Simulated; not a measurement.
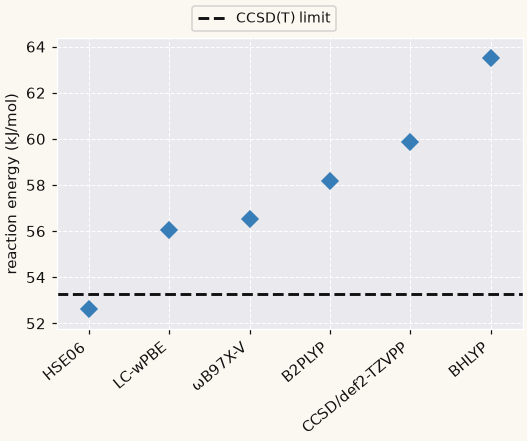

Electronic reaction energy of CdSiNH₅O ([NH2][Cd][O][SiH3]) + SiNH₅ (N[SiH3]) → Si₂NH₇ ([SiH3]N[SiH3]) + CdNH₃O ([NH2][Cd][OH]) (SMILES in brackets) at several levels (functionals in def2-TZVPP unless a basis is named), isolated molecules at PBE0-D4 triple-zeta geometries, minima by their frequencies, no zero-point or thermal terms. The line is frozen-core CCSD(T) at the basis limit (MP2 extrapolated from triple and quadruple zeta, plus CCSD(T) less MP2 in a smaller set). B2PLYP holds a correlation term that converges slowly with the basis, so part of the distance to the limit is basis error. No dispersion term is added to HSE06, LC-wPBE, B2PLYP and BHLYP. The distance of CCSD/def2-TZVPP to the limit includes basis error. Core potentials past Kr. The limit lies 4.6 kJ/mol from CCSD(T)/def2-TZVPP, so the line itself is uncertain by a part of that.

**Which level comes closest to the line (CCSD(T) limit), and which misses most?**

Closest HSE06 (52.6 kJ/mol), against 53.3 kJ/mol; farthest BHLYP (63.5 kJ/mol).

**What do zero-point energy and temperature add?**

Zero-point change −1.2 kJ/mol; at 298.15 K and 1 bar the CCSD(T) limit plus thermal terms gives an enthalpy of reaction of 51.7 and a free energy of 52.6 kJ/mol (harmonic PBE0-D4 modes, ideal gas).

Caveats: outer-core shells are correlated without core-valence functions, which makes the correlated values less sure; one conformer of each flexible molecule.
